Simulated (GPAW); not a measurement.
# Full monolayers on Ti(0001): dipole and work function

One adsorbate to each surface atom of Ti(0001). How do the overlayers move the work function, and does the slab's dipole account for it?

Set-up. GPAW 26.7.0, plane waves with PAW setups, PBE; 4 layers of Ti at the tabulated lattice constant, the lower ones held, adsorbate and upper ones relaxed in a 1×1 cell of 7.537 Å², a dipole layer in the vacuum. The dipole counts positive along the outward normal of the covered face; e/ε0 = 180.95 V Å.

The runs, one held back:

```tsv
adsorbate	height (Å)	dipole (e Å)	bare face (eV)	covered face (eV)
C	1.97	−0.1114	4.43	7.11
S	1.62	−0.0591	4.43	5.85
B	1.49	−0.0370	4.40	5.29
O	0.87	−0.0278	4.43	5.08
Si	2.18	−0.0275	4.41	5.07
H	1.01	−0.0003	4.40	4.41
Cl	1.73	0.0032	4.41	4.33
Mg	2.67	0.0092	4.42	4.20
Li	2.44	0.0485	4.42	3.25
OH	1.28	0.1009	4.40	?
```

To predict: What is the work function of the face covered with OH?

Worked answer. A layer of dipoles p on area A makes a potential step of −e p/(ε0 A), so the covered face lies below the bare one by 180.95 × 0.1009 / 7.537 = 2.42 eV, which gives 4.40 − 2.42 = 1.98 eV; the run gives 1.98 eV. Over the whole set the covered face runs from 7.11 eV (C) to 1.98 eV (OH), while the bare lower face stays between 4.40 and 4.43 eV. Among the 9 single atoms electronegativity alone doesn't order the step (r = 0.47); OH stands apart, since a molecule brings its own dipole. The agreement is built in: with a dipole layer the step equals the dipole term up to numerical noise, so it checks the arithmetic, not the physics.

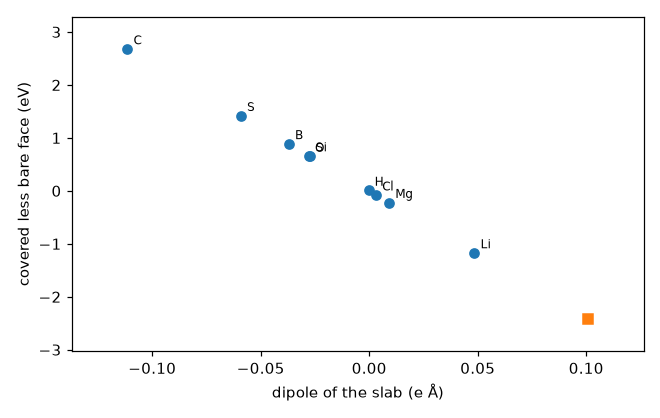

Step between the faces against the dipole; the square is the withheld run.

**Limits.** One starting site was tried for each adsorbate, and a full monolayer is often more than a real surface holds. 4 layers are thin, so the bare face feels the overlayer. No run was spin-polarised, so magnetic states weren't tested.

Measured cost of this study's runs, whether or not they are used above (GPAW, PBE, k-mesh 12×12), on shared hosts:

| run | formula | atoms | cutoff | hardware | runs | wall time |
| --- | --- | --- | --- | --- | --- | --- |
| relaxation | LiTi4; Ti4O; MgTi4 | 5 | 400 eV to 500 eV | 1 thread of Arm Neoverse V2 | 3 | 28 to 53 min each |
| whole script | LiTi4; Ti4O; MgTi4 | 5 | 400 eV to 500 eV | 1 thread of Arm Neoverse V2 | 3 | 3.7 to 6.7 min each |
| relaxation | various | 5 | 400 eV to 500 eV | 1 thread of Arm Neoverse V1 | 5 | 18 to 38 min each |
| whole script | various | 5 | 400 eV to 500 eV | 1 thread of Arm Neoverse V1 | 5 | 1.8 to 2.8 min each |
| relaxation | Ti4HO | 6 | 500 eV | 1 thread of Intel Xeon Platinum 8488C (Sapphire Rapids) | 1 | 21 min |
| whole script | Ti4HO | 6 | 500 eV | 1 thread of Intel Xeon Platinum 8488C (Sapphire Rapids) | 1 | 2.3 min |
| relaxation | Ti4C | 5 | 500 eV | 1 thread of Arm Neoverse N1 | 1 | 66 min |
| whole script | Ti4C | 5 | 500 eV | 1 thread of Arm Neoverse N1 | 1 | 4.2 min |

[Logs are printed without paths, hosts, clocks, repeated set-up lines and the standing remarks that a program may print on its own settings, such as how far it seeks lower states.]
